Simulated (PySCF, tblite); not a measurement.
# C₄H₆O: Lewis adducts, NMR shifts, part 2 of 4

tblite 0.8.0 and PySCF 2.14.0. Atoms count from 0. Earlier steps stand in the parts before.

### 9 Optimising the geometry at PBE0-D3(BJ)/ma-def2-SVP

This step treats C₄H₇O−, `[O-]CC1CC1`.

Job settings and geometry (Å):

```
{"job": {"xc": "PBE0", "basis": "ma-def2-SVP", "d3": "d3bj", "grid": 1, "kind": "geom"}, "charge": -1, "multiplicity": 1}
O      2.617583    -0.270783    -0.007770
C      1.462653    -0.622803     0.463494
C      0.238976    -0.293472    -0.448998
C     -1.168003    -0.371654     0.060324
C     -0.554060     0.959446    -0.262999
H      1.191857    -0.162422     1.487683
H      0.407150    -0.609163    -1.474092
H     -1.955863    -0.748634    -0.584246
H     -1.312542    -0.621161     1.103900
H     -0.921124     1.498375    -1.130060
H     -0.288566     1.604308     0.563673
H      1.350249    -1.763695     0.659050
```

The log of the run:

```text
step   0  E = -231.38984830  max force = 0.015828
step   1  E = -231.39149839  max force = 0.005067
step   2  E = -231.39159057  max force = 0.002109
step   3  E = -231.39160904  max force = 0.000953
step   4  E = -231.39161841  max force = 0.001429
step   5  E = -231.39162032  max force = 0.001081
step   6  E = -231.39162514  max force = 0.000345
optimisation converged
```

It took 33 s on 1 thread of Arm Neoverse V1, shared host; peak memory 0.49 GiB.

The steps of the relaxation:

| step | energy from step 0 (eV) | largest force component (eV/Å) |
| --- | --- | --- |
| 0 | 0.0000 | 0.8139 |
| 1 | -0.0449 | 0.2606 |
| 2 | -0.0474 | 0.1084 |
| 3 | -0.0479 | 0.0490 |
| 4 | -0.0482 | 0.0735 |
| 5 | -0.0482 | 0.0556 |
| 6 | -0.0484 | 0.0177 |

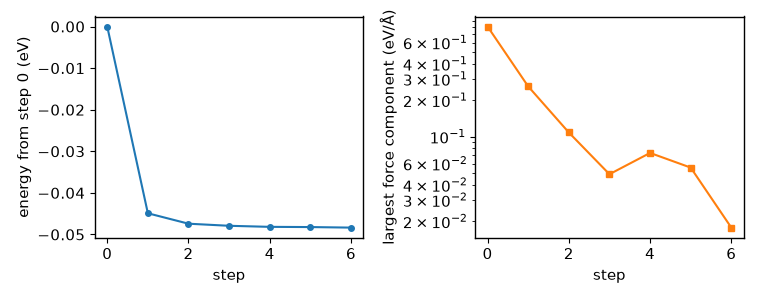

Energy and force, step by step.

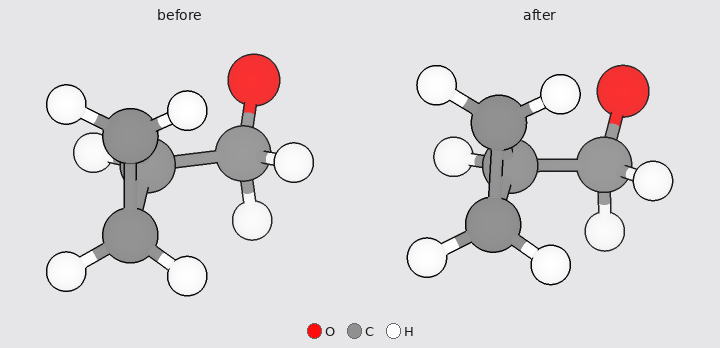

The geometry before (left) and after (right).

Close pairs (by a distance rule), those that changed most:

```csv
bond,before (Å),after (Å),change (Å)
O0–C1,1.296,1.316,+0.020
C1–C2,1.562,1.545,-0.016
C1–H11,1.163,1.147,-0.016
C4–H10,1.082,1.097,+0.015
C3–H8,1.083,1.097,+0.015
C2–H6,1.086,1.098,+0.013
C4–H9,1.085,1.096,+0.012
C3–H7,1.085,1.097,+0.011
```

The next job starts from the end point, and lists it.

```
                         at the end point                 value
  point group (found at 0.08 Å tolerance)                    C1
rotational constants (GHz, main isotopes)  13.355, 3.265, 2.957
```

### 10 Harmonic vibrations (C4H7O−): PBE0-D3(BJ)/ma-def2-SVP

Job settings and geometry (Å):

```
{"job": {"xc": "PBE0", "basis": "ma-def2-SVP", "d3": "d3bj", "grid": 2, "kind": "hessian"}, "charge": -1, "multiplicity": 1}
O      2.567660    -0.446905     0.110210
C      1.354331    -0.801302     0.475957
C      0.212762    -0.333153    -0.454490
C     -1.189144    -0.191527     0.061636
C     -0.373711     1.029781    -0.282978
H      1.013879    -0.421761     1.508634
H      0.328425    -0.682234    -1.489386
H     -2.039242    -0.454112    -0.579596
H     -1.346053    -0.413620     1.124842
H     -0.660028     1.615640    -1.164496
H      0.027480     1.628291     0.543703
H      1.179301    -1.931467     0.566090
```

The log of the run:

```text
coarse grid: 9776 points
cycle   1  E = -231.1462244508  dE =  6.177e-01  |g| = 9.135e-01  |ddm| = 3.799e+00
cycle   2  E = -226.0172226669  dE =  5.129e+00  |g| = 3.019e+00  |ddm| = 1.497e+03
cycle   3  E = -231.2801836602  dE = -5.263e+00  |g| = 4.846e-01  |ddm| = 1.497e+03
cycle   4  E = -231.3285825167  dE = -4.840e-02  |g| = 2.984e-01  |ddm| = 1.635e+00
cycle   5  E = -231.3515291434  dE = -2.295e-02  |g| = 3.854e-02  |ddm| = 2.085e+00
cycle   6  E = -231.3518629497  dE = -3.338e-04  |g| = 1.127e-02  |ddm| = 5.700e-01
cycle   7  E = -231.3518865564  dE = -2.361e-05  |g| = 7.007e-03  |ddm| = 3.414e-02
cycle   8  E = -231.3518970028  dE = -1.045e-05  |g| = 1.022e-03  |ddm| = 1.881e-02
cycle   9  E = -231.3518972618  dE = -2.591e-07  |g| = 4.026e-04  |ddm| = 6.237e-03
final grid: 93648 points
cycle  10  E = -231.3915774717  dE = -1.647e-05  |g| = 9.937e-03  |ddm| = 1.335e-01
cycle  11  E = -231.3915347913  dE =  4.268e-05  |g| = 1.756e-02  |ddm| = 1.089e-01
cycle  12  E = -231.3915978956  dE = -6.310e-05  |g| = 1.874e-03  |ddm| = 1.098e-01
cycle  13  E = -231.3915987519  dE = -8.564e-07  |g| = 1.379e-04  |ddm| = 1.531e-02
cycle  14  E = -231.3915987560  dE = -4.023e-09  |g| = 7.240e-05  |ddm| = 2.080e-03
cycle  15  E = -231.3915987572  dE = -1.216e-09  |g| = 1.875e-05  |ddm| = 3.326e-04
cycle  16  E = -231.3915987573  dE = -9.049e-11  |g| = 4.051e-06  |ddm| = 3.625e-04
converged SCF energy = -231.3915987573

mode    cm-1
  1     126.0
  2     245.8
  3     344.1
  4     484.3
  5     761.1
  6     779.4
  7     846.1
  8     906.7
  9     938.1
 10    1003.2
 11    1029.3
 12    1038.9
 13    1110.2
 14    1151.7
 15    1170.3
 16    1214.0
 17    1247.9
 18    1270.2
 19    1329.7
 20    1377.1
 21    1419.4
 22    1439.2
 23    1486.2
 24    2492.6
 25    2569.4
 26    3100.1
 27    3106.7
 28    3136.8
 29    3185.9
 30    3200.6
ZPE 260.253  H(298)-E 276.380  G(298)-E 186.425 kJ/mol  S 301.71 J/(mol K)
```

Wall time 4.1 min (1 thread of Arm Neoverse V1, shared host); peak memory 1.8 GiB.

Zero-point energy 260.25 kJ/mol (xTB gave 252.50).

### 11 Single point (C4H7O−): wB97X-D3(BJ)/ma-def2-TZVP

Geometry: PBE0-D3(BJ)/ma-def2-SVP.

Settings changed since step 10:

```diff
@@ -1,2 +1,2 @@
-{"job": {"xc": "PBE0", "basis": "ma-def2-SVP", "d3": "d3bj", "grid": 2, "kind": "hessian"}, "charge": -1, "multiplicity": 1}
+{"job": {"kind": "sp", "xc": "wB97X", "basis": "ma-def2-TZVP", "d3": "d3bj", "grid": 2}, "charge": -1, "multiplicity": 1}
 O      2.567660    -0.446905     0.110210
```

The log of the run:

```text
coarse grid: 9776 points
cycle   1  E = -231.8093485192  dE =  8.503e-01  |g| = 9.572e-01  |ddm| = 2.461e+00
cycle   2  E = -228.5711127174  dE =  3.238e+00  |g| = 2.976e+00  |ddm| = 4.753e+03
cycle   3  E = -231.9778973259  dE = -3.407e+00  |g| = 3.110e-01  |ddm| = 4.750e+03
cycle   4  E = -232.0058348551  dE = -2.794e-02  |g| = 1.499e-01  |ddm| = 1.998e+00
cycle   5  E = -232.0109267978  dE = -5.092e-03  |g| = 2.592e-02  |ddm| = 9.484e-01
cycle   6  E = -232.0111258002  dE = -1.990e-04  |g| = 1.032e-02  |ddm| = 6.395e-01
cycle   7  E = -232.0111529341  dE = -2.713e-05  |g| = 5.059e-03  |ddm| = 2.474e-01
cycle   8  E = -232.0111598754  dE = -6.941e-06  |g| = 1.544e-03  |ddm| = 1.132e-01
final grid: 93648 points
cycle   9  E = -232.0011574090  dE = -4.030e-05  |g| = 6.391e-03  |ddm| = 8.154e-02
cycle  10  E = -232.0011535075  dE =  3.902e-06  |g| = 8.109e-03  |ddm| = 6.590e-02
cycle  11  E = -232.0011644622  dE = -1.095e-05  |g| = 4.139e-04  |ddm| = 5.116e-02
cycle  12  E = -232.0011645126  dE = -5.031e-08  |g| = 2.009e-04  |ddm| = 5.286e-03
cycle  13  E = -232.0011645267  dE = -1.417e-08  |g| = 3.796e-05  |ddm| = 3.843e-03
cycle  14  E = -232.0011645289  dE = -2.146e-09  |g| = 1.416e-05  |ddm| = 2.906e-03
converged SCF energy = -232.0011645289
```

Run time: 11 s. Hardware: 1 thread of Arm Neoverse V1, shared host; peak memory 0.92 GiB.

### 12 Single point (C₄H₇O−): wB97X-D3(BJ)/ma-def2-TZVP in dichloromethane

Geometry: PBE0-D3(BJ)/ma-def2-SVP.

Settings changed since step 11:

```diff
@@ -1,2 +1,2 @@
-{"job": {"kind": "sp", "xc": "wB97X", "basis": "ma-def2-TZVP", "d3": "d3bj", "grid": 2}, "charge": -1, "multiplicity": 1}
+{"job": {"kind": "sp", "xc": "wB97X", "basis": "ma-def2-TZVP", "d3": "d3bj", "grid": 2, "solvent": "dichloromethane"}, "charge": -1, "multiplicity": 1}
 O      2.567660    -0.446905     0.110210
```

The log of the run:

```text
final grid: 93648 points
cycle   1  E = -232.0976815410  dE = -4.329e-03  |g| = 5.232e-02  |ddm| = 3.565e+00
cycle   2  E = -232.0979909182  dE = -3.094e-04  |g| = 5.749e-02  |ddm| = 6.747e-01
cycle   3  E = -232.0985727668  dE = -5.818e-04  |g| = 7.387e-03  |ddm| = 1.527e-01
cycle   4  E = -232.0986121433  dE = -3.938e-05  |g| = 4.619e-03  |ddm| = 1.770e-01
cycle   5  E = -232.0986207632  dE = -8.620e-06  |g| = 6.847e-04  |ddm| = 6.133e-02
cycle   6  E = -232.0986213391  dE = -5.760e-07  |g| = 2.541e-04  |ddm| = 1.046e-02
cycle   7  E = -232.0986214144  dE = -7.530e-08  |g| = 1.032e-04  |ddm| = 3.475e-03
cycle   8  E = -232.0986214218  dE = -7.372e-09  |g| = 2.702e-05  |ddm| = 9.784e-04
converged SCF energy = -232.0986214218
```

Wall time 11 s (1 thread of Arm Neoverse V1, shared host); peak memory 1.1 GiB.

### 13 Single point (C4H6O): wB97X-D3(BJ)/ma-def2-TZVP in dichloromethane

Geometry: PBE0-D3(BJ)/ma-def2-SVP.

Job settings and geometry (Å):

```
{"job": {"kind": "sp", "xc": "wB97X", "basis": "ma-def2-TZVP", "d3": "d3bj", "grid": 2, "solvent": "dichloromethane"}, "charge": 0, "multiplicity": 1}
O      2.541035    -0.805672     0.089983
C      1.460094    -0.387218     0.417429
C      0.306754    -0.213800    -0.485513
C     -1.077733    -0.419022     0.091593
C     -0.618870     0.955321    -0.220295
H      1.261420    -0.088693     1.483166
H      0.486323    -0.508940    -1.522820
H     -1.812283    -0.895577    -0.562162
H     -1.148071    -0.717596     1.142159
H     -1.021042     1.466951    -1.098029
H     -0.364600     1.619001     0.611933
```

The log of the run:

```text
final grid: 88272 points
cycle   1  E = -231.4112394609  dE = -9.908e-04  |g| = 3.613e-02  |ddm| = 4.311e-01
cycle   2  E = -231.4112262304  dE =  1.323e-05  |g| = 4.326e-02  |ddm| = 1.191e-01
cycle   3  E = -231.4115404278  dE = -3.142e-04  |g| = 4.096e-03  |ddm| = 2.939e-02
cycle   4  E = -231.4115524531  dE = -1.203e-05  |g| = 1.415e-03  |ddm| = 3.404e-02
cycle   5  E = -231.4115532730  dE = -8.200e-07  |g| = 3.968e-04  |ddm| = 3.788e-03
cycle   6  E = -231.4115533689  dE = -9.585e-08  |g| = 9.704e-05  |ddm| = 1.609e-03
cycle   7  E = -231.4115533767  dE = -7.833e-09  |g| = 2.313e-05  |ddm| = 1.132e-03
converged SCF energy = -231.4115533767
```

Wall time 8.8 s (1 thread of Arm Neoverse V1, shared host); peak memory 1 GiB.

### 14 Optimising the geometry with GFN2-xTB

This step treats C5H9O−, `C[C@@H]([O-])C1CC1`.

Job settings and geometry (Å):

```
{"job": {"kind": "relax", "xc": "GFN2-xTB", "basis": "xTB"}, "charge": -1, "multiplicity": 1}
O      2.557300    -0.811800     0.084700
C      1.449400    -0.378600     0.394400
C      0.324200    -0.221400    -0.482300
C     -1.080200    -0.404400     0.071000
C     -0.622100     0.951500    -0.209000
H      1.250400    -0.090400     1.474400
H      0.486700    -0.503100    -1.533800
H     -1.800800    -0.886600    -0.557100
H     -1.139100    -0.724400     1.140900
H     -1.030400     1.464300    -1.092700
H     -0.371500     1.615000     0.605100
C      1.406000    -1.893300     0.733500
H      2.220600    -2.417200     0.215900
H      1.544300    -2.056200     1.817600
H      0.433000    -2.301100     0.414400
```

The log of the run:

```text
step      E/eV     max force
  0    -524.55424   19.734
  1    -527.77695    6.537
  2    -529.12546    3.450
  3    -529.63133    2.808
  4    -529.94478    1.346
  5    -530.05574    1.476
  6    -530.15736    1.269
  7    -530.21825    0.476
  8    -530.23547    0.390
  9    -530.24735    0.299
 10    -530.25332    0.266
 11    -530.25839    0.186
 12    -530.26172    0.150
 13    -530.26546    0.232
 14    -530.26892    0.199
 15    -530.27145    0.145
 16    -530.27349    0.143
 17    -530.27595    0.177
 18    -530.27937    0.248
 19    -530.28374    0.248
 20    -530.28793    0.176
 21    -530.29100    0.132
 22    -530.29345    0.159
 23    -530.29594    0.179
 24    -530.29836    0.152
 25    -530.30048    0.122
 26    -530.30222    0.120
 27    -530.30365    0.091
 28    -530.30481    0.074
 29    -530.30573    0.070
 30    -530.30658    0.076
 31    -530.30745    0.076
 32    -530.30835    0.082
 33    -530.30926    0.071
 34    -530.31029    0.093
 35    -530.31170    0.115
 36    -530.31398    0.145
 37    -530.31802    0.211
 38    -530.32448    0.235
 39    -530.33220    0.281
 40    -530.33918    0.257
 41    -530.34430    0.211
 42    -530.33698    0.428
 43    -530.35031    0.185
 44    -530.35259    0.167
 45    -530.35820    0.116
 46    -530.35948    0.115
 47    -530.36343    0.133
 48    -530.36518    0.114
 49    -530.36725    0.096
 50    -530.36854    0.095
 51    -530.36955    0.081
 52    -530.37047    0.076
 53    -530.37159    0.084
 54    -530.37234    0.095
 55    -530.37307    0.063
 56    -530.37340    0.044
 57    -530.37368    0.039
 58    -530.37391    0.044
 59    -530.37414    0.041
 60    -530.37433    0.041
 61    -530.37452    0.043
 62    -530.37473    0.038
 63    -530.37493    0.041
 64    -530.37508    0.031
 65    -530.37516    0.023
 66    -530.37523    0.024
 67    -530.37532    0.028
 68    -530.37545    0.044
 69    -530.37559    0.044
 70    -530.37568    0.024
 71    -530.37572    0.024
 72    -530.37576    0.021
 73    -530.37583    0.037
 74    -530.37594    0.052
 75    -530.37607    0.048
 76    -530.37617    0.026
 77    -530.37623    0.019
 78    -530.37629    0.021
 79    -530.37638    0.036
 80    -530.37651    0.044
 81    -530.37672    0.041
 82    -530.37700    0.041
 83    -530.37734    0.046
 84    -530.37764    0.041
 85    -530.37782    0.024
 86    -530.37791    0.023
 87    -530.37798    0.021
 88    -530.37805    0.021
 89    -530.37810    0.016
 90    -530.37813    0.012
 91    -530.37815    0.008
```

Relaxation path: (not every step is listed)

```csv
step,energy from step 0 (eV),largest force (eV/Å)
0,0.0000,19.7340
1,-3.2227,6.5374
2,-4.5712,3.4499
3,-5.0771,2.8085
4,-5.3905,1.3458
5,-5.5015,1.4762
6,-5.6031,1.2690
7,-5.6640,0.4756
8,-5.6812,0.3900
15,-5.7172,0.1445
22,-5.7392,0.1589
29,-5.7515,0.0697
36,-5.7597,0.1453
43,-5.7961,0.1849
50,-5.8143,0.0945
57,-5.8194,0.0386
64,-5.8208,0.0308
71,-5.8215,0.0240
78,-5.8220,0.0209
85,-5.8236,0.0239
86,-5.8237,0.0234
87,-5.8237,0.0208
88,-5.8238,0.0214
89,-5.8239,0.0158
90,-5.8239,0.0124
91,-5.8239,0.0083
```

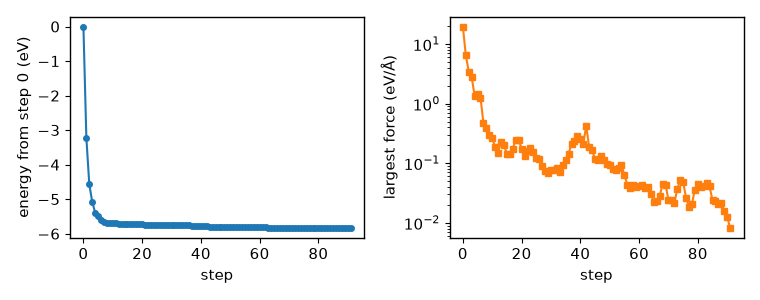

Energy and largest force along the relaxation.

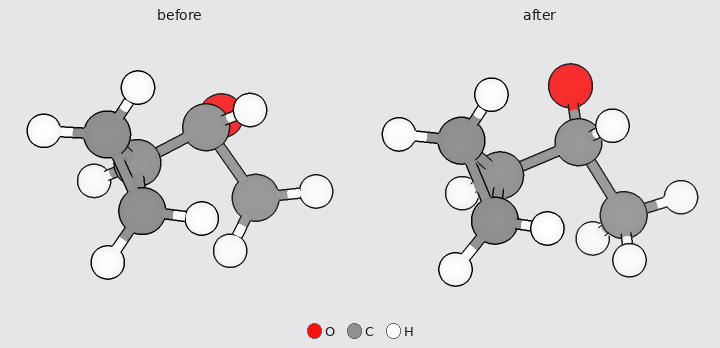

The geometry before (left) and after (right).

Close pairs (by a distance rule), those that changed most:

```
  bond  before (Å)  after (Å)  change (Å)
 C1–C2       1.435      1.567      +0.131
 O0–C1       1.229      1.300      +0.071
 C3–C4       1.458      1.500      +0.042
 C2–C4       1.532      1.495      -0.037
 C3–H8       1.118      1.082      -0.036
C1–C11       1.553      1.584      +0.031
 C1–H5       1.135      1.158      +0.023
 C2–C3       1.521      1.499      -0.021
```

The end geometry stands in the next job.

### 15 Harmonic vibrations with GFN2-xTB

Job settings and geometry (Å):

```
{"job": {"kind": "ir", "xc": "GFN2-xTB", "basis": "xTB"}, "charge": -1, "multiplicity": 1}
O      2.593712    -0.038249     0.205539
C      1.453916    -0.537945     0.580838
C      0.280227    -0.268013    -0.420972
C     -1.159226    -0.345688    -0.009134
C     -0.536285     0.980540    -0.331666
H      1.064033    -0.125989     1.590513
H      0.521133    -0.611969    -1.422368
H     -1.896122    -0.751625    -0.695007
H     -1.378134    -0.561029     1.028794
H     -0.845114     1.487168    -1.239589
H     -0.334312     1.655049     0.488837
C      1.455615    -2.107696     0.790749
H      1.723385    -2.594831    -0.146067
H      2.205555    -2.367031     1.536459
H      0.479403    -2.470346     1.119857
```

The log of the run:

```text
mode    cm-1     km/mol
  1      78.5      4.80
  2     186.0      5.71
  3     191.0      0.37
  4     283.1      2.59
  5     358.5      6.32
  6     462.5      1.87
  7     502.7      1.70
  8     739.2     26.98
  9     808.8      2.72
 10     813.9     28.92
 11     861.2     40.55
 12     940.0     14.91
 13     977.5      4.62
 14     994.1     24.87
 15    1008.2     31.93
 16    1043.5      0.77
 17    1061.7     18.82
 18    1099.8     37.73
 19    1117.2      2.03
 20    1163.1      0.96
 21    1221.8    122.67
 22    1256.4    269.03
 23    1286.7     78.13
 24    1338.9     11.20
 25    1344.2     55.33
 26    1375.8     73.42
 27    1446.4      7.43
 28    1488.2      0.85
 29    1498.7      3.74
 30    1517.9      2.45
 31    2141.1    513.40
 32    2943.1    120.78
 33    2991.0     82.40
 34    2992.3     50.37
 35    3000.4     87.75
 36    3004.5     93.82
 37    3018.6    161.77
 38    3046.1     85.53
 39    3064.5     91.96
ZPE 326.982  H(298)-E 347.114  G(298)-E 247.883 kJ/mol  S 332.82 J/(mol K)
```

Which atoms move in the most intense modes:

```csv
cm⁻¹,km/mol,atoms
1222,122.7,"H6 32 %, C1 15 %, O0 12 %, C2 11 %"
1256,269.0,"C1 37 %, O0 26 %, H6 18 %"
2141,513.4,H5 95 %
2943,120.8,H14 93 %
3000,87.8,"H6 40 %, H9 39 %"
3004,93.8,"H13 74 %, H12 21 %"
3019,161.8,"H9 47 %, H6 27 %, H7 15 %"
3064,92.0,H10 85 %
```

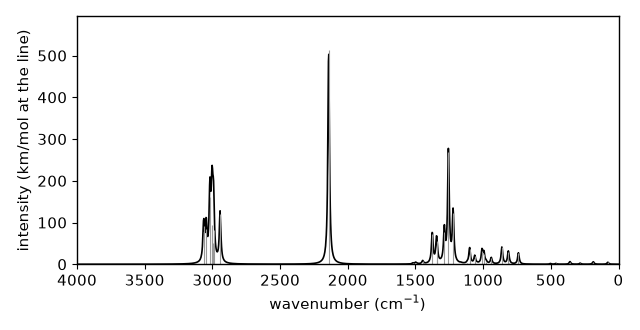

The infrared spectrum from these modes, unscaled. Lines are broadened to a width of 14 cm⁻¹ (Lorentzian).

### 16 Geometry optimisation at PBE0-D3(BJ)/ma-def2-SVP

This step treats C₅H₉O−, `C[C@@H]([O-])C1CC1`.

Settings changed since step 15:

```diff
@@ -1,2 +1,2 @@
-{"job": {"kind": "ir", "xc": "GFN2-xTB", "basis": "xTB"}, "charge": -1, "multiplicity": 1}
+{"job": {"xc": "PBE0", "basis": "ma-def2-SVP", "d3": "d3bj", "grid": 1, "kind": "geom"}, "charge": -1, "multiplicity": 1}
 O      2.593712    -0.038249     0.205539
```

The log of the run:

```text
step   0  E = -270.63735566  max force = 0.018868
step   1  E = -270.63955128  max force = 0.003829
step   2  E = -270.63962339  max force = 0.000360
step   3  E = -270.63963205  max force = 0.000352
optimisation converged
```

Run time: 35 s. Hardware: 1 thread of Arm Neoverse V1, shared host; peak memory 0.6 GiB.

The steps of the relaxation:

| step | energy from step 0 (eV) | largest force component (eV/Å) |
| --- | --- | --- |
| 0 | 0.0000 | 0.9702 |
| 1 | -0.0597 | 0.1969 |
| 2 | -0.0617 | 0.0185 |
| 3 | -0.0619 | 0.0181 |

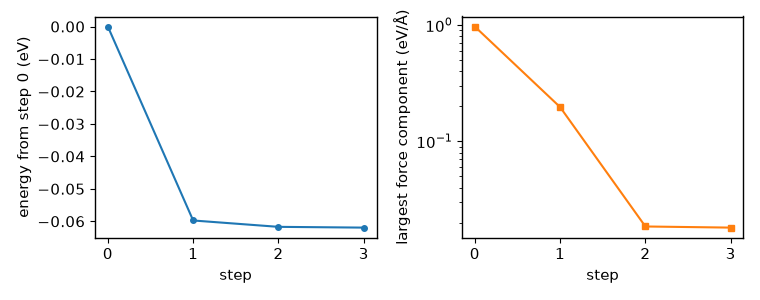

Energy and largest force along the relaxation.

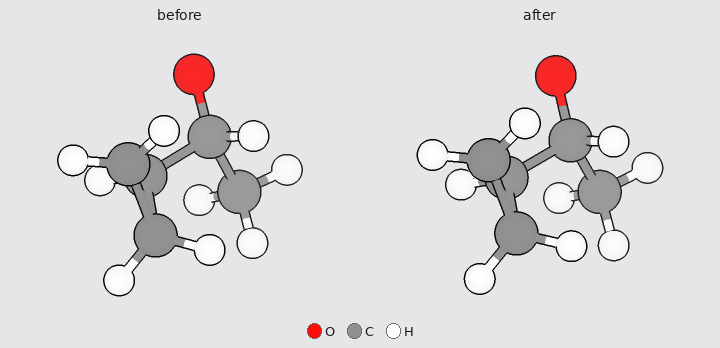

Before and after, at one scale.

Close pairs (by a distance rule), those that changed most:

```
   bond  before (Å)  after (Å)  change (Å)
 C1–C11       1.584      1.554      -0.030
  O0–C1       1.300      1.321      +0.021
  C1–C2       1.567      1.548      -0.018
C11–H14       1.092      1.108      +0.016
C11–H12       1.089      1.105      +0.016
 C4–H10       1.081      1.096      +0.015
  C3–H8       1.082      1.097      +0.014
C11–H13       1.089      1.103      +0.014
```

The final coordinates are the input of the step that follows.

```csv
at the end point,value
point group (found at 0.08 Å tolerance),C1
"rotational constants (GHz, main isotopes)","6.256, 2.677, 2.066"
```

[end of part 2 of 4]
